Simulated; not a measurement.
# KI: single-point calculation

KI (2 atoms in the cell), computed with independent-particle optics of PBE with spin-orbit coupling bands, plane waves, PAW.

The structure was built on a prototype by a generator. The geometry comes from this level: r2SCAN. Figures and captions count atoms from 1; the log counts them from 0 in places.

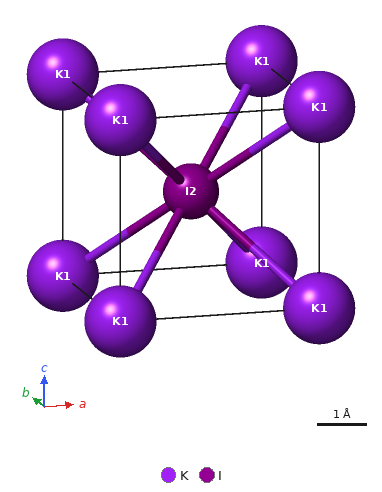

The input geometry (ball-and-stick view of the cell of the calculation, seen slightly off an axis; atoms are numbered from 1 in the order of the input). An atom can appear more than once, as a periodic image.

**Summary**

- outcome: converged
- space group (tolerance 0.01 Å): Pm-3m (221)
- electrons treated: 26
- free energy: −9056.6036 eV
- Fermi energy: 3.946 eV
- gap on the k-point mesh: 3.27 eV
- net moment of the cell: 0.00 μB
- integrated absolute moment: 0.00 μB
- hardware: 4 threads of Arm Neoverse V2, 24 GiB of memory available, shared host
- wall time: 17 s (CPU time 53 s)
- peak memory: 0.76 GiB

**Input**
```yaml
crystal:
  lattice:
    - [4.2909401558, 0.0, 0.0]
    - [0.0, 4.2909401558, 0.0]
    - [0.0, 0.0, 4.2909401558]
  atoms:
    - { symbol: K, position: [0.0, 0.0, 0.0] }
    - { symbol: I, position: [0.5, 0.5, 0.5] }
kpoints:
  mp_grid: { grid: [4, 4, 4] }
hamiltonian:
  xc: pbe
scf:
  occupations: { method: fixed }
  n_extra_bands: 24
magnetization:
  noncollinear: true
  spin_orbit: true
output:
  optics: { e_range: [0, 17], de: 0.05, sigma: 0.1, bands: scf }
```

Launched with:
```bash
dft run input.yaml --threads 4 --pin off --max-ram 3686MiB --backend cpu --events-out ev --progress --plain --runs-dir out
```

**What the program printed**
```
scf.n_extra_bands = 24 over 26 filled bands (N_el = 26.0): the run solves 50 bands
Engine: dft, aarch64-unknown-linux-gnu
Pseudopotentials: kind: paw_fr
Pseudopotential: K, paw_fr, valence charge 9, recommended cutoff 420 eV (normal), K.paw#standard-fr
Pseudopotential: I, paw_fr, valence charge 17, recommended cutoff 420 eV (normal), I.paw#standard-fr
Functional definition: PBE
  parameter kappa = 0.804
  parameter beta = 0.06672455060314922
  exchange = pbe_x(kappa = kappa, mu = beta*pi^2/3)
  correlation = pbe_c(beta = beta)
non-collinear run that drives no moment, with spin-orbit: no starting moment large enough to seed its density (crystal.atoms[].spin), no starting occupations that ask for one, no magnetisation constraint and no magnetic field, so the semilocal B_xc is pinned to zero
Crystal: 2 atoms, lattice volume = 79.006 Å³
Basis set: ecut = 420 eV, 1551 PW (Γ)
Bands: 50, of which v1, the nominal top of the filled ones, is band 26 counted from 1 (25 counted from 0)
Symmetry: 48 space group operations + 48 with time reversal
Magnetic group: BNS 221.93 (UNI 1595), of the structure as read, at distance tolerance 4.3e-5 Å
k-points: 10 of 64
Projection manifold: j_resolved (fully-relativistic pseudo-atomic orbitals)
Non-local potential: K, projectors of the file, l = 0: 3, l = 1: 4, l = 2: 4
Non-local potential: I, projectors of the file, l = 0: 2, l = 1: 4, l = 2: 4, l = 3: 4
PAW form: soft (Blöchl's): semilocal exchange-correlation on the pseudo side does not see the compensation charge
PAW one-centre angular grid: K, 110 points (default); XC on 64 Gauss nodes
PAW one-centre angular grid: I, 590 points (default); XC on 96 Gauss nodes
Initial density: superposition of atomic densities (chi_scale 0.1, normalization cell, long waves kept (reshape's long-wave potential 0.00 eV rms))
Initial wavefunctions: pseudopotential atomic-orbital guess
Functional: x = pbe(κ = 0.804, μ = 0.2195149727645171), c = pbe(β = 0.06672455060314922)
SCF iter   1: F=—  HF=-9057.812846 eV  |F-HF|=—  |Δ(HF+E_count)|=         —  Δρ=4.27e-2  dr2=2.80e0  dr2_m=0.00e0 (ungated)  ethr=3.10e-3  |M|=0.00e0 ∫|m|=0.00e0 μB  |m|>n=0.0e0 m-floor=0.0e0 τ_xc=0.0e0  β_m=0.30  ⟨swp⟩=5.9  Hψ=973  notcnv=0  defer=190
preconditioner: auto → Resta (q_TF=auto, 2.267 Å⁻¹)  ε∞=1.9  [insulator: Δε(μ)=1.773 eV  Ē_g=12.226 eV  n_scr=18 (ndim 8)  ℏωp=11.8 eV  f_vac=0.000  ε∞_Penn≈1.9]
spin=Noncollinear: Resta preconditioning applied to the charge; magnetization (m_x, m_y, m_z) channels mix plain (no charge-response kernel on spin).
SCF iter   2: F=—  HF=-9056.962988 eV  |F-HF|=—  |Δ(HF+E_count)|=   8.50e-1  Δρ=2.31e-2  dr2=8.45e-1  dr2_m=0.00e0 (ungated)  ethr=3.10e-3  |M|=0.00e0 ∫|m|=0.00e0 μB  |m|>n=0.0e0 m-floor=0.0e0 τ_xc=0.0e0  β_m=0.47  ⟨swp⟩=4.7  Hψ=431  notcnv=0  defer=196
SCF iter   3: F=—  HF=-9056.599072 eV  |F-HF|=—  |Δ(HF+E_count)|=   3.64e-1  Δρ=5.24e-3  dr2=2.36e-2  dr2_m=0.00e0 (ungated)  ethr=3.10e-3  |M|=0.00e0 ∫|m|=0.00e0 μB  |m|>n=0.0e0 m-floor=0.0e0 τ_xc=0.0e0  β_m=0.72  ⟨swp⟩=4.2  Hψ=320  notcnv=0  defer=192
SCF iter   4: F=—  HF=-9056.603615 eV  |F-HF|=—  |Δ(HF+E_count)|=   4.54e-3  Δρ=1.50e-3  dr2=3.64e-3  dr2_m=0.00e0 (ungated)  ethr=9.06e-5  |M|=0.00e0 ∫|m|=0.00e0 μB  |m|>n=0.0e0 m-floor=0.0e0 τ_xc=0.0e0  β_m=0.75  ⟨swp⟩=4.8  Hψ=399  notcnv=0  defer=196
SCF iter   5: F=—  HF=-9056.603474 eV  |F-HF|=—  |Δ(HF+E_count)|=   1.42e-4  Δρ=3.46e-4  dr2=2.20e-4  dr2_m=0.00e0 (ungated)  ethr=1.40e-5  |M|=0.00e0 ∫|m|=0.00e0 μB  |m|>n=0.0e0 m-floor=0.0e0 τ_xc=0.0e0  β_m=0.87  ⟨swp⟩=3.0  Hψ=254  notcnv=0  defer=196
SCF iter   6: F=—  HF=-9056.603568 eV  |F-HF|=—  |Δ(HF+E_count)|=   9.46e-5  Δρ=6.67e-5  dr2=6.09e-6  dr2_m=0.00e0 (ungated)  ethr=8.45e-7  |M|=0.00e0 ∫|m|=0.00e0 μB  |m|>n=0.0e0 m-floor=0.0e0 τ_xc=0.0e0  β_m=0.94  ⟨swp⟩=2.6  Hψ=263  notcnv=0  defer=196
SCF iter   7: F=—  HF=-9056.603579 eV  |F-HF|=—  |Δ(HF+E_count)|=   1.05e-5  Δρ=7.92e-6  dr2=1.22e-7  dr2_m=0.00e0 (ungated)  ethr=2.34e-8  |M|=0.00e0 ∫|m|=0.00e0 μB  |m|>n=0.0e0 m-floor=0.0e0 τ_xc=0.0e0  β_m=0.97  ⟨swp⟩=2.0  Hψ=245  notcnv=0  defer=196
SCF iter   8: F=—  HF=-9056.603578 eV  |F-HF|=—  |Δ(HF+E_count)|=   6.85e-7  Δρ=1.64e-6  dr2=2.74e-9  dr2_m=0.00e0 (ungated)  ethr=4.70e-10  |M|=0.00e0 ∫|m|=0.00e0 μB  |m|>n=0.0e0 m-floor=0.0e0 τ_xc=0.0e0  β_m=0.98  ⟨swp⟩=2.0  Hψ=298  notcnv=0  defer=194
SCF iter   9: F=—  HF=-9056.603578 eV  |F-HF|=—  |Δ(HF+E_count)|=   3.58e-9  Δρ=2.45e-7  dr2=7.13e-11  dr2_m=0.00e0 (ungated)  ethr=1.05e-11  |M|=0.00e0 ∫|m|=0.00e0 μB  |m|>n=0.0e0 m-floor=0.0e0 τ_xc=0.0e0  β_m=0.99  ⟨swp⟩=2.0  Hψ=273  notcnv=0  defer=194
SCF iter  10: F=-9056.603578 eV  HF=-9056.603578 eV  |F-HF|=5.46e-12  |Δ(HF+E_count)|=  2.36e-11  Δρ=6.05e-8  dr2=2.68e-12  dr2_m=0.00e0 (ungated)  ethr=1.00e-12  |M|=0.00e0 ∫|m|=0.00e0 μB  |m|>n=0.0e0 m-floor=0.0e0 τ_xc=0.0e0  ⟨swp⟩=20.0  Hψ=2123  notcnv=0
SCF 1 converged in 10 iterations: F = -9056.603578 eV  dr2 = 2.68e-12
  greatest PAW one-centre occupation: 0.998 electrons in one spin orbital (limit 2), on the I atom at site 1 (counted from 0), in its partial waves of l = 2
```

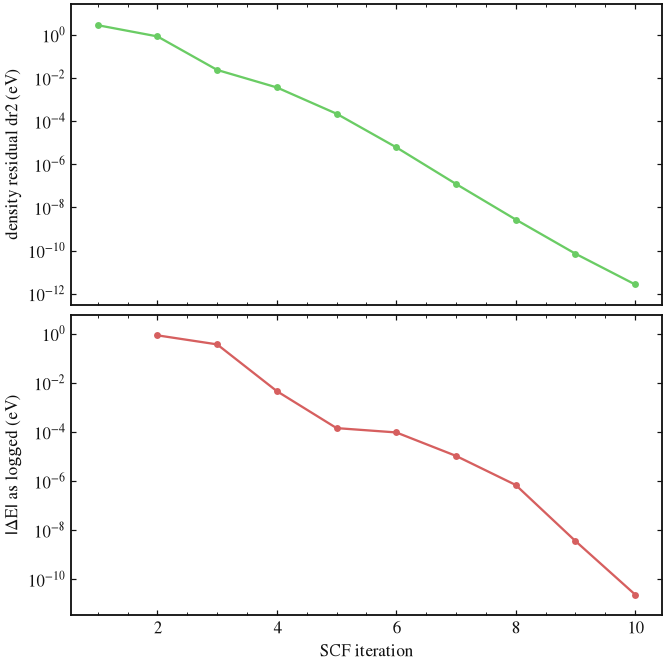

Convergence of the self-consistent field: density residual dr2 and size of the energy change against the SCF iteration. The residual falls at every step.

```
Optics k sum: 0 of 10 k-points
Optics k sum: 1 of 10 k-points
Optics k sum: 2 of 10 k-points
Optics k sum: 3 of 10 k-points
Optics k sum: 4 of 10 k-points
Optics k sum: 5 of 10 k-points
Optics k sum: 6 of 10 k-points
Optics k sum: 7 of 10 k-points
Optics k sum: 8 of 10 k-points
Optics k sum: 9 of 10 k-points
Optics k sum: 10 of 10 k-points
Optics k sum: 0 of 10 k-points
Optics k sum: 1 of 10 k-points
Optics k sum: 2 of 10 k-points
Optics k sum: 3 of 10 k-points
Optics k sum: 4 of 10 k-points
Optics k sum: 5 of 10 k-points
Optics k sum: 6 of 10 k-points
Optics k sum: 7 of 10 k-points
Optics k sum: 8 of 10 k-points
Optics k sum: 9 of 10 k-points
Optics k sum: 10 of 10 k-points
SCF converged after 10 iterations
Magnetization: |M| = 0.0000 μB,  M = (+0.0000, +0.0000, +0.0000) μB
Absolute magnetization: 0.0000 μB (∫|m|)
  site 0: m = (+0.0000, +0.0000, +0.0000) μB, |m| = 0.0000 μB  (R = 1.53 Å)
  site 1: m = (+0.0000, +0.0000, +0.0000) μB, |m| = 0.0000 μB  (R = 1.53 Å)
Free energy (F): -9056.603578 eV
Harris-Foulkes:  -9056.603578 eV  (|F-HF|=5.46e-12)
Internal energy: -9056.603578 eV  (E = F + TS)
E sigma→0 (E₀):  -9056.603578 eV
Fermi energy:    3.945711 eV
--- Per-component energies (eV) ---
  E_band       = -495.310777
  E_kinetic    = 443.274089
  E_local      = -2647.158883  (includes V_loc(G=0)·N_el)
  E_nonlocal   = -76.715717
  E_hartree    = 1263.334959
  E_xc         = -263.680558
  E_vxc        = -294.010733  (∫ρ·V_xc dr)
  E_paw        = -5602.437621  (= ΣΔE_a)
  E_vpaw       = -447.369519  (= ΣTr[D̂ρ^β])
  E_aug_tail   = -0.000019  (compensation charges beyond the density's cutoff)
  E_ewald      = -2173.219828
  E_smearing   = -0.000000  (= −TS)
  E_closure    = 0.000000  (closes the sum)
  Σ components = -9056.603578   (vs F -9056.603578, Δ=0.00e0)
--- Band table (eV; the first three rows and the last of 10) ---
  k-point 0: bands = ["-40.3285", "-40.3285", "-40.3285", "-40.3285", "-38.6173", "-38.6173", "-38.6166", "-38.6166", "-38.6166", "-38.6166", "-25.4948", "-25.4948", "-9.1281", "-9.1281", "-8.8609", "-8.8609", "-8.8609", "-8.8609", "-7.2552", "-7.2552", "2.8169", "2.8169", "3.8417", "3.8417", "3.8417", "3.8417", "7.2141", "7.2141", "8.6492", "8.6492", "8.6492", "8.6492", "12.2414", "12.2414", "12.2414", "12.2414", "12.2575", "12.2575", "14.3346", "14.3346", "14.3346", "14.3346", "15.9277", "15.9277", "16.3123", "16.3123", "16.3123", "16.3123", "17.4938", "17.4938"]
  k-point 1: bands = ["-40.3285", "-40.3285", "-40.3285", "-40.3285", "-38.6174", "-38.6174", "-38.6166", "-38.6166", "-38.6164", "-38.6164", "-25.4925", "-25.4925", "-9.1576", "-9.1576", "-8.9110", "-8.9110", "-8.8551", "-8.8551", "-7.1036", "-7.1036", "2.1923", "2.1923", "3.3578", "3.3578", "3.8797", "3.8797", "8.2564", "8.2564", "9.0909", "9.0909", "9.9827", "9.9827", "12.1093", "12.1093", "12.1382", "12.1382", "12.4660", "12.4660", "12.6603", "12.6603", "14.0748", "14.0748", "14.2254", "14.2254", "14.4632", "14.4632", "15.2635", "15.2635", "16.9086", "16.9086"]
  k-point 2: bands = ["-40.3285", "-40.3285", "-40.3284", "-40.3284", "-38.6174", "-38.6174", "-38.6166", "-38.6166", "-38.6163", "-38.6163", "-25.4901", "-25.4901", "-9.1985", "-9.1985", "-8.9417", "-8.9417", "-8.8493", "-8.8493", "-6.9524", "-6.9524", "1.4924", "1.4924", "3.3036", "3.3036", "3.9178", "3.9178", "9.3686", "9.3686", "10.0551", "10.0551", "10.9162", "10.9162", "10.9541", "10.9541", "12.4607", "12.4607", "12.5593", "12.5593", "12.6000", "12.6000", "12.6388", "12.6388", "12.7428", "12.7428", "13.3868", "13.3868", "16.1513", "16.1513", "17.9007", "17.9007"]
  k-point 9: bands = ["-40.3284", "-40.3284", "-40.3284", "-40.3284", "-38.6175", "-38.6175", "-38.6162", "-38.6162", "-38.6162", "-38.6162", "-25.4814", "-25.4814", "-9.1902", "-9.1902", "-8.9266", "-8.9266", "-8.9266", "-8.9266", "-6.7332", "-6.7332", "1.6718", "1.6718", "2.4705", "2.4705", "2.4705", "2.4705", "9.5040", "9.5040", "9.5228", "9.5228", "9.5228", "9.5228", "12.4294", "12.4294", "12.7906", "12.7906", "12.7906", "12.7906", "13.0266", "13.0266", "13.6924", "13.6924", "13.6924", "13.6924", "18.3170", "18.3170", "18.6862", "18.6862", "18.6862", "18.6862"]
```

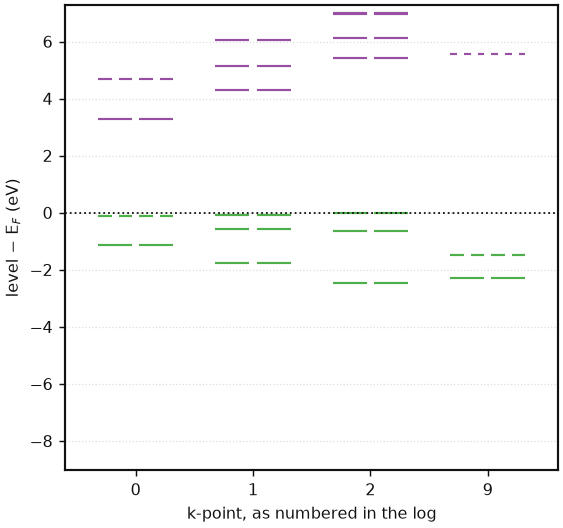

Kohn–Sham levels near the Fermi level (dotted) at the few k-points that the log prints; levels within 0.02 eV of each other stand side by side. Among these points the highest filled and lowest empty levels are 3.30 eV apart; the gap on the full mesh, 3.27 eV, has an edge at a point that isn't printed.
